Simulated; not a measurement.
**Nudged elastic band, with input and output: BSiH7 (part 1 of 2)**

The run: nudged elastic band of BSiH7. Method and program: RKS PBE0-D4/def2-SVP.

The run did not end well. One setting was made poor on purpose. It belongs to a series of runs on one base structure; here: band between the two ends.

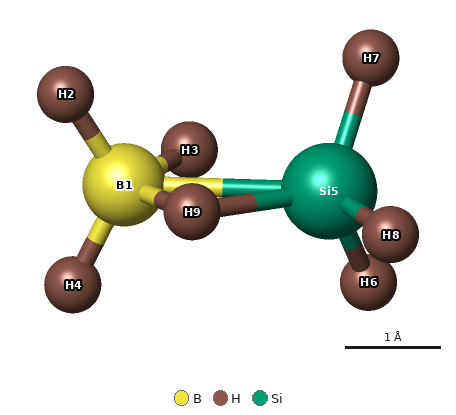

*The structure as given in the input (ball-and-stick view, seen at a tilt; atoms are numbered from 1 in the order of the input).*

Bond lengths as drawn: B–H 1.21 to 1.29 Å, B–Si 2.17 Å and H–Si 1.49 to 1.67 Å.

Input:
```yaml
crystal:
  periodic: [false, false, false]
  atoms:
    - { symbol: B, position_ang: [-0.118545, -0.078321, 0.346604] }
    - { symbol: H, position_ang: [0.57271, 0.760204, 0.87715] }
    - { symbol: H, position_ang: [0.583999, -0.731458, -0.434089] }
    - { symbol: H, position_ang: [-1.174894, 0.198685, -0.171911] }
    - { symbol: Si, position_ang: [0.200023, -2.176898, 0.793559] }
    - { symbol: H, position_ang: [-0.396763, -2.864726, -0.382037] }
    - { symbol: H, position_ang: [1.676563, -2.313051, 0.903997] }
    - { symbol: H, position_ang: [-0.390769, -2.81845, 2.016735] }
    - { symbol: H, position_ang: [-0.476623, -0.765786, 1.379793] }
basis:
  gaussian: { orbitals: def2-SVP }
hamiltonian:
  xc: pbe0
  dispersion: d4
neb:
  order_check: false
  images: 7
  f_tol: 0.05
  max_iterations: 60
  max_displacement: 0.02
  optimiser: fire
  final_atoms:
    - { symbol: B, position_ang: [-0.1157562, -0.32878639, 0.19601324] }
    - { symbol: H, position_ang: [0.16904553, 0.65653267, 0.99580771] }
    - { symbol: H, position_ang: [0.68678076, -0.10110695, -0.67603518] }
    - { symbol: H, position_ang: [-1.30375613, -0.14394165, 0.09138393] }
    - { symbol: Si, position_ang: [0.13740932, -2.27185981, 0.75609049] }
    - { symbol: H, position_ang: [-0.30115973, -3.07953987, -0.42210134] }
    - { symbol: H, position_ang: [1.55781073, -2.6277573, 1.06626893] }
    - { symbol: H, position_ang: [-0.69599748, -2.66902072, 1.93433331] }
    - { symbol: H, position_ang: [0.3413242, -0.22432099, 1.3880399] }
  initial_path:
    images:
      - { positions_ang: [[-0.118545, -0.078321, 0.346604], [0.57271, 0.760204, 0.87715], [0.583999, -0.731458, -0.434089], [-1.174894, 0.198685, -0.171911], [0.200023, -2.176898, 0.793559], [-0.396763, -2.864726, -0.382037], [1.676563, -2.313051, 0.903997], [-0.390769, -2.81845, 2.016735], [-0.476623, -0.765786, 1.379793]] }
      - { positions_ang: [[-0.10807782, -0.06224568, 0.25590628], [0.42336777, 0.57318815, 1.03854051], [0.67099468, -0.54257003, -0.48715546], [-1.16255288, 0.13092672, -0.27272526], [0.18554869, -2.16467947, 0.77575966], [-0.4566985, -2.90461171, -0.31838301], [1.64463661, -2.36393399, 0.8475014], [-0.37897015, -2.66811326, 2.03661698], [-0.34254741, -0.78776174, 1.45373991]] }
      - { positions_ang: [[-0.09761064, -0.04617035, 0.16520856], [0.27402554, 0.38617231, 1.19993101], [0.75799035, -0.35368205, -0.54022192], [-1.15021175, 0.06316845, -0.37353953], [0.17107439, -2.15246093, 0.75796033], [-0.516634, -2.94449743, -0.25472901], [1.61271022, -2.41481699, 0.79100579], [-0.3671713, -2.51777653, 2.05649896], [-0.20847182, -0.80973747, 1.52768681]] }
      - { positions_ang: [[-0.08714346, -0.03009503, 0.07451084], [0.12468331, 0.19915646, 1.36132152], [0.84498603, -0.16479408, -0.59328838], [-1.13787063, -0.00458983, -0.47435379], [0.15660008, -2.1402424, 0.74016099], [-0.5765695, -2.98438314, -0.19107502], [1.58078384, -2.46569998, 0.73451019], [-0.35537245, -2.36743979, 2.07638093], [-0.07439623, -0.83171321, 1.60163372]] }
      - { positions_ang: [[-0.07667628, -0.01401971, -0.01618688], [-0.02465891, 0.01214061, 1.52271203], [0.93198171, 0.0240939, -0.64635485], [-1.12552951, -0.0723481, -0.57516806], [0.14212577, -2.12802387, 0.72236165], [-0.636505, -3.02426885, -0.12742102], [1.54885745, -2.51658298, 0.67801459], [-0.3435736, -2.21710306, 2.09626291], [0.05967937, -0.85368895, 1.67558063]] }
      - { positions_ang: [[-0.08644626, -0.09271138, 0.03686315], [0.0237672, 0.17323863, 1.39098595], [0.87068147, -0.00720631, -0.65377493], [-1.17008616, -0.09024649, -0.40853006], [0.14094666, -2.16398285, 0.73079386], [-0.55266868, -3.03808661, -0.2010911], [1.55109577, -2.54437656, 0.77507817], [-0.43167957, -2.33008247, 2.05578051], [0.13009057, -0.69634696, 1.60369544]] }
      - { positions_ang: [[-0.09621624, -0.17140305, 0.08991318], [0.07219331, 0.33433664, 1.25925987], [0.80938123, -0.03850652, -0.66119501], [-1.21464282, -0.10814488, -0.24189206], [0.13976755, -2.19994184, 0.73922607], [-0.46883236, -3.05190436, -0.27476118], [1.55333409, -2.57217014, 0.87214176], [-0.51978554, -2.44306189, 2.01529811], [0.20050178, -0.53900497, 1.53181026]] }
      - { positions_ang: [[-0.10598622, -0.25009472, 0.14296321], [0.12061942, 0.49543466, 1.12753379], [0.74808099, -0.06980673, -0.6686151], [-1.25919947, -0.12604326, -0.07525406], [0.13858844, -2.23590083, 0.74765828], [-0.38499605, -3.06572211, -0.34843126], [1.55557241, -2.59996372, 0.96920535], [-0.60789151, -2.55604131, 1.97481571], [0.27091299, -0.38166298, 1.45992508]] }
      - { positions_ang: [[-0.1157562, -0.32878639, 0.19601324], [0.16904553, 0.65653267, 0.99580771], [0.68678076, -0.10110695, -0.67603518], [-1.30375613, -0.14394165, 0.09138393], [0.13740932, -2.27185981, 0.75609049], [-0.30115973, -3.07953987, -0.42210134], [1.55781073, -2.6277573, 1.06626893], [-0.69599748, -2.66902072, 1.93433331], [0.3413242, -0.22432099, 1.3880399]] }
```

Run on 1 thread of Arm Neoverse V2, 24 GiB of memory available, shared host.

Run as:
```bash
dft run input.yaml --threads 1 --pin off --max-ram 2048MiB --backend cpu --events-out ev --progress --plain --runs-dir out
```

The program's output:
```
Engine: dft, aarch64-unknown-linux-gnu
Functional definition: PBE0
  parameter a = 0.25
  parameter kappa = 0.804
  parameter beta = 0.06672455060314922
  exchange = (1 - a)*pbe_x(kappa = kappa, mu = beta*pi^2/3) + a*exact_x
  correlation = pbe_c(beta = beta)
719 factors; integrals over basis functions are off by at most 6.4e-4 eV
mean field evaluation 1: about -8657.1234 eV, gradient 2.4e1 eV
mean field evaluation 2: about -8657.5098 eV, gradient 2.1e1 eV
mean field evaluation 4: about -8659.0375 eV, gradient 3.1e-1 eV
mean field evaluation 8: about -8659.0376 eV, gradient 1.2e-3 eV
mean field -8659.03759757 eV, -318.2137624043 hartree, gradient 5.3e-5 eV, S^2 0.000000; 0 other end points of the search recorded, 0 dependent functions left out
the calculation of the forces begins
reference -8659.03762293 eV, -318.2137633364 hartree; 13, 13 occupied and 54, 54 virtual orbitals, 719 factors
719 factors; integrals over basis functions are off by at most 1.8e-3 eV
mean field evaluation 16: about -8658.6942 eV, gradient 2.9e-1 eV
mean field -8658.69401132 eV, -318.2011358425 hartree, gradient 1.1e-5 eV, S^2 0.000000; 0 other end points of the search recorded, 0 dependent functions left out
[... from here on the field's lines of each further geometry are left out, up to the last ...]
NEB iter   1: max|band force component| = 3.524e0 eV/Å  barrier→ = 3.6583 eV  barrier← = 3.3163 eV  Δτ_max = 0.0200 Å  (188 SCF iters)
NEB iter   2: max|band force component| = 3.114e0 eV/Å  barrier→ = 3.4213 eV  barrier← = 3.0793 eV  Δτ_max = 0.0200 Å  (156 SCF iters)
NEB iter   3: max|band force component| = 2.902e0 eV/Å  barrier→ = 3.2075 eV  barrier← = 2.8654 eV  Δτ_max = 0.0200 Å  (157 SCF iters)
NEB iter   4: max|band force component| = 2.816e0 eV/Å  barrier→ = 3.0171 eV  barrier← = 2.6750 eV  Δτ_max = 0.0200 Å  (155 SCF iters)
NEB iter   5: max|band force component| = 2.694e0 eV/Å  barrier→ = 2.8412 eV  barrier← = 2.4991 eV  Δτ_max = 0.0200 Å  (153 SCF iters)
NEB iter   6: max|band force component| = 2.539e0 eV/Å  barrier→ = 2.6749 eV  barrier← = 2.3328 eV  Δτ_max = 0.0200 Å  (150 SCF iters)
NEB iter   7: max|band force component| = 2.357e0 eV/Å  barrier→ = 2.5152 eV  barrier← = 2.1732 eV  Δτ_max = 0.0200 Å  (149 SCF iters)
NEB iter   8: max|band force component| = 2.149e0 eV/Å  barrier→ = 2.3599 eV  barrier← = 2.0178 eV  Δτ_max = 0.0200 Å  (150 SCF iters)
NEB iter   9: max|band force component| = 1.922e0 eV/Å  barrier→ = 2.2068 eV  barrier← = 1.8647 eV  Δτ_max = 0.0200 Å  (149 SCF iters)
NEB iter  10: max|band force component| = 1.734e0 eV/Å  barrier→ = 2.0537 eV  barrier← = 1.7116 eV  Δτ_max = 0.0200 Å  (148 SCF iters)
NEB iter  11: max|band force component| = 1.607e0 eV/Å  barrier→ = 1.9081 eV  barrier← = 1.5660 eV  Δτ_max = 0.0200 Å  (148 SCF iters)
NEB iter  12: max|band force component| = 1.562e0 eV/Å  barrier→ = 1.7760 eV  barrier← = 1.4340 eV  Δτ_max = 0.0200 Å  (146 SCF iters)
NEB iter  13: max|band force component| = 1.570e0 eV/Å  barrier→ = 1.6544 eV  barrier← = 1.3124 eV  Δτ_max = 0.0200 Å  (143 SCF iters)
NEB iter  14: max|band force component| = 1.550e0 eV/Å  barrier→ = 1.5415 eV  barrier← = 1.1994 eV  Δτ_max = 0.0200 Å  (138 SCF iters)
NEB iter  15: max|band force component| = 1.529e0 eV/Å  barrier→ = 1.4354 eV  barrier← = 1.0934 eV  Δτ_max = 0.0200 Å  (138 SCF iters)
NEB iter  16: max|band force component| = 1.484e0 eV/Å  barrier→ = 1.3352 eV  barrier← = 0.9931 eV  Δτ_max = 0.0200 Å  (138 SCF iters)
NEB iter  17: max|band force component| = 1.406e0 eV/Å  barrier→ = 1.2403 eV  barrier← = 0.8983 eV  Δτ_max = 0.0200 Å  (136 SCF iters)
NEB iter  18: max|band force component| = 1.299e0 eV/Å  barrier→ = 1.1507 eV  barrier← = 0.8087 eV  Δτ_max = 0.0200 Å  (136 SCF iters)
NEB iter  19: max|band force component| = 1.162e0 eV/Å  barrier→ = 1.0661 eV  barrier← = 0.7240 eV  Δτ_max = 0.0200 Å  (137 SCF iters)
NEB iter  20: max|band force component| = 9.970e-1 eV/Å  barrier→ = 0.9861 eV  barrier← = 0.6441 eV  Δτ_max = 0.0178 Å  (135 SCF iters)
NEB iter  21: max|band force component| = 9.173e-1 eV/Å  barrier→ = 0.9184 eV  barrier← = 0.5764 eV  Δτ_max = 0.0200 Å  (137 SCF iters)
NEB iter  22: max|band force component| = 8.461e-1 eV/Å  barrier→ = 0.8527 eV  barrier← = 0.5107 eV  Δτ_max = 0.0160 Å  (138 SCF iters)
NEB iter  23: max|band force component| = 7.882e-1 eV/Å  barrier→ = 0.8095 eV  barrier← = 0.4674 eV  Δτ_max = 0.0200 Å  (134 SCF iters)
NEB iter  24: max|band force component| = 7.184e-1 eV/Å  barrier→ = 0.7618 eV  barrier← = 0.4198 eV  Δτ_max = 0.0142 Å  (138 SCF iters)
NEB iter  25: max|band force component| = 6.887e-1 eV/Å  barrier→ = 0.7326 eV  barrier← = 0.3906 eV  Δτ_max = 0.0200 Å  (131 SCF iters)
NEB iter  26: max|band force component| = 6.492e-1 eV/Å  barrier→ = 0.6953 eV  barrier← = 0.3532 eV  Δτ_max = 0.0124 Å  (136 SCF iters)
NEB iter  27: max|band force component| = 6.259e-1 eV/Å  barrier→ = 0.6743 eV  barrier← = 0.3322 eV  Δτ_max = 0.0200 Å  (131 SCF iters)
NEB iter  28: max|band force component| = 5.888e-1 eV/Å  barrier→ = 0.6430 eV  barrier← = 0.3010 eV  Δτ_max = 0.0107 Å  (138 SCF iters)
NEB iter  29: max|band force component| = 5.696e-1 eV/Å  barrier→ = 0.6275 eV  barrier← = 0.2854 eV  Δτ_max = 0.0200 Å  (130 SCF iters)
NEB iter  30: max|band force component| = 5.339e-1 eV/Å  barrier→ = 0.6007 eV  barrier← = 0.2586 eV  Δτ_max = 0.0095 Å  (138 SCF iters)
NEB iter  31: max|band force component| = 5.174e-1 eV/Å  barrier→ = 0.5890 eV  barrier← = 0.2470 eV  Δτ_max = 0.0187 Å  (127 SCF iters)
NEB iter  32: max|band force component| = 4.852e-1 eV/Å  barrier→ = 0.5677 eV  barrier← = 0.2256 eV  CI = image 4  Δτ_max = 0.0200 Å  (137 SCF iters)
NEB iter  33: max|band force component| = 4.499e-1 eV/Å  barrier→ = 0.5469 eV  barrier← = 0.2048 eV  CI = image 4  Δτ_max = 0.0077 Å  (137 SCF iters)
NEB iter  34: max|band force component| = 4.368e-1 eV/Å  barrier→ = 0.5394 eV  barrier← = 0.1974 eV  CI = image 4  Δτ_max = 0.0152 Å  (123 SCF iters)
NEB iter  35: max|band force component| = 4.111e-1 eV/Å  barrier→ = 0.5255 eV  barrier← = 0.1835 eV  CI = image 4  Δτ_max = 0.0200 Å  (135 SCF iters)
NEB iter  36: max|band force component| = 3.775e-1 eV/Å  barrier→ = 0.5088 eV  barrier← = 0.1668 eV  CI = image 4  Δτ_max = 0.0063 Å  (137 SCF iters)
NEB iter  37: max|band force component| = 3.679e-1 eV/Å  barrier→ = 0.5038 eV  barrier← = 0.1618 eV  CI = image 4  Δτ_max = 0.0125 Å  (122 SCF iters)
NEB iter  38: max|band force component| = 3.489e-1 eV/Å  barrier→ = 0.4944 eV  barrier← = 0.1524 eV  CI = image 4  Δτ_max = 0.0183 Å  (131 SCF iters)
NEB iter  39: max|band force component| = 3.210e-1 eV/Å  barrier→ = 0.4815 eV  barrier← = 0.1394 eV  CI = image 4  Δτ_max = 0.0200 Å  (136 SCF iters)
NEB iter  40: max|band force component| = 2.904e-1 eV/Å  barrier→ = 0.4685 eV  barrier← = 0.1264 eV  CI = image 4  Δτ_max = 0.0048 Å  (137 SCF iters)
NEB iter  41: max|band force component| = 2.843e-1 eV/Å  barrier→ = 0.4654 eV  barrier← = 0.1234 eV  CI = image 4  Δτ_max = 0.0095 Å  (116 SCF iters)
NEB iter  42: max|band force component| = 2.728e-1 eV/Å  barrier→ = 0.4594 eV  barrier← = 0.1174 eV  CI = image 4  Δτ_max = 0.0139 Å  (129 SCF iters)
NEB iter  43: max|band force component| = 2.564e-1 eV/Å  barrier→ = 0.4509 eV  barrier← = 0.1089 eV  CI = image 4  Δτ_max = 0.0181 Å  (135 SCF iters)
NEB iter  44: max|band force component| = 2.354e-1 eV/Å  barrier→ = 0.4403 eV  barrier← = 0.0982 eV  CI = image 4  Δτ_max = 0.0200 Å  (136 SCF iters)
NEB iter  45: max|band force component| = 2.120e-1 eV/Å  barrier→ = 0.4289 eV  barrier← = 0.0868 eV  CI = image 4  Δτ_max = 0.0035 Å  (138 SCF iters)
NEB iter  46: max|band force component| = 2.088e-1 eV/Å  barrier→ = 0.4266 eV  barrier← = 0.0846 eV  CI = image 4  Δτ_max = 0.0069 Å  (113 SCF iters)
NEB iter  47: max|band force component| = 2.037e-1 eV/Å  barrier→ = 0.4222 eV  barrier← = 0.0801 eV  CI = image 4  Δτ_max = 0.0102 Å  (129 SCF iters)
NEB iter  48: max|band force component| = 1.978e-1 eV/Å  barrier→ = 0.4154 eV  barrier← = 0.0734 eV  CI = image 4  Δτ_max = 0.0134 Å  (134 SCF iters)
NEB iter  49: max|band force component| = 1.949e-1 eV/Å  barrier→ = 0.4064 eV  barrier← = 0.0643 eV  CI = image 4  Δτ_max = 0.0165 Å  (139 SCF iters)
NEB iter  50: max|band force component| = 2.086e-1 eV/Å  barrier→ = 0.3988 eV  barrier← = 0.0568 eV  CI = image 5  Δτ_max = 0.0197 Å  (137 SCF iters)
NEB iter  51: max|band force component| = 2.309e-1 eV/Å  barrier→ = 0.3949 eV  barrier← = 0.0529 eV  CI = image 5  Δτ_max = 0.0200 Å  (140 SCF iters)
NEB iter  52: max|band force component| = 2.435e-1 eV/Å  barrier→ = 0.3916 eV  barrier← = 0.0495 eV  CI = image 5  Δτ_max = 0.0043 Å  (138 SCF iters)
NEB iter  53: max|band force component| = 2.441e-1 eV/Å  barrier→ = 0.3911 eV  barrier← = 0.0491 eV  CI = image 5  Δτ_max = 0.0086 Å  (122 SCF iters)
NEB iter  54: max|band force component| = 2.434e-1 eV/Å  barrier→ = 0.3903 eV  barrier← = 0.0482 eV  CI = image 5  Δτ_max = 0.0128 Å  (130 SCF iters)
NEB iter  55: max|band force component| = 2.362e-1 eV/Å  barrier→ = 0.3890 eV  barrier← = 0.0469 eV  CI = image 5  Δτ_max = 0.0169 Å  (138 SCF iters)
NEB iter  56: max|band force component| = 2.145e-1 eV/Å  barrier→ = 0.3872 eV  barrier← = 0.0451 eV  CI = image 5  Δτ_max = 0.0200 Å  (137 SCF iters)
NEB iter  57: max|band force component| = 2.123e-1 eV/Å  barrier→ = 0.3849 eV  barrier← = 0.0429 eV  CI = image 5  Δτ_max = 0.0038 Å  (135 SCF iters)
NEB iter  58: max|band force component| = 2.089e-1 eV/Å  barrier→ = 0.3844 eV  barrier← = 0.0423 eV  CI = image 5  Δτ_max = 0.0076 Å  (122 SCF iters)
NEB iter  59: max|band force component| = 2.021e-1 eV/Å  barrier→ = 0.3833 eV  barrier← = 0.0412 eV  CI = image 5  Δτ_max = 0.0113 Å  (131 SCF iters)
the calculation of the forces begins
reference -8658.83661175 eV, -318.2063763114 hartree; 13, 13 occupied and 54, 54 virtual orbitals, 719 factors
these checks for a lower state are left out or cut short: starts, cluster_reference, orbital_swaps, neighbouring_geometries, increment
719 factors; integrals over basis functions are off by at most 1.3e-3 eV
mean field -8658.79244402 eV, -318.2047531773 hartree, gradient 2.4e-5 eV, S^2 0.000000; 0 other end points of the search recorded, 0 dependent functions left out
the calculation of the forces begins
reference -8658.79246889 eV, -318.2047540913 hartree; 13, 13 occupied and 54, 54 virtual orbitals, 719 factors
NEB iter  60: max|band force component| = 1.910e-1 eV/Å  barrier→ = 0.3815 eV  barrier← = 0.0394 eV  CI = image 5  Δτ_max = 0.0148 Å  (137 SCF iters)
```

The PBE0-D4/def2-SVP path search behind this (9 atoms in its input) lasted 8.9 min of wall time on one thread of Arm Neoverse V2. The machine was shared, so the time is rough. The program was a development build.
